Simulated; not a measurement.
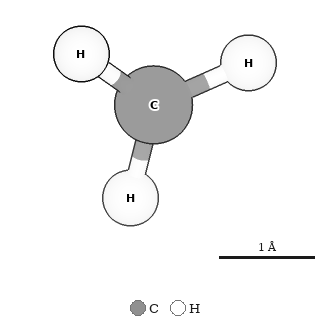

Fig. 1: The structure as given in the input (ball-and-stick view, seen at a tilt). Bond lengths as drawn: C–H 1.10 Å.

Single-point calculation, with input and output: CH3 (charge +2)

The run: single-point calculation of CH3, charge +2, multiplicity 2. Method and program: revPBE/3-21G, UKS.

The geometry is that of the parent species in another charge or spin state. The geometry comes from this level: GFN2-xTB.

The input:
```yaml
basis:
  gaussian: {orbitals: 3-21G.json}
crystal:
  periodic: [false, false, false]
  atoms:
    - {symbol: C, position_ang: [0.000420, -0.000440, -0.000010]}
    - {symbol: H, position_ang: [0.271950, 0.604130, 0.882170]}
    - {symbol: H, position_ang: [-1.001660, 0.102540, -0.449280]}
    - {symbol: H, position_ang: [0.729290, -0.706230, -0.432890]}
total_charge: 2
magnetization: {spin_polarized: true, initial_magnetization: 1}
hamiltonian: {xc: {name: revPBE}}
accuracy: high
```

Launch command:
```bash
dft run in.yaml --threads 1 --pin off --max-ram 2610MiB --events-out events.jsonl --progress --plain --runs-dir runs
```

What the program printed:
```
Functional definition: revPBE
  name "revPBE"
  parameter kappa = 1.245
  parameter beta = 0.06672455060314922
  exchange = pbe_x(kappa = kappa, mu = beta*pi^2/3)
  correlation = pbe_c(beta = beta)
291 factors; integrals over basis functions are off by at most 1.3e-8 eV
mean field evaluation 1: about -1039.7545 eV, gradient 2.3e1 eV
mean field evaluation 2: about -1040.0706 eV, gradient 2.0e1 eV
mean field evaluation 4: about -1042.1186 eV, gradient 5.9e0 eV
mean field evaluation 8: about -1042.4453 eV, gradient 4.0e-2 eV
mean field evaluation 16: about -1042.4205 eV, gradient 6.0e-5 eV
mean field evaluation 32: about -1042.4105 eV, gradient 2.1e-5 eV
mean field -1042.42047975 eV, -38.3082460530 hartree, gradient 3.5e-8 eV, S^2 0.751431; 3 other end points of the search recorded, 0 dependent functions left out
reference -1042.42048132 eV, -38.3082461107 hartree; 4, 3 occupied and 11, 12 virtual orbitals, 291 factors
Total energy: -1042.42048132 eV, -38.3082461107 hartree
```

Key numbers:

| quantity | value |
| --- | --- |
| outcome | converged |
| total energy | −38.308246 hartree |
| basis functions | 15 |
| ⟨S²⟩ | 0.751 |
| SCF solution under orbital rotations | stable |
| hardware | 1 thread of AMD EPYC (Zen 5), 16 GiB of memory available, shared host |
| wall time | 0.7 s |
| peak memory | 0.11 GiB |
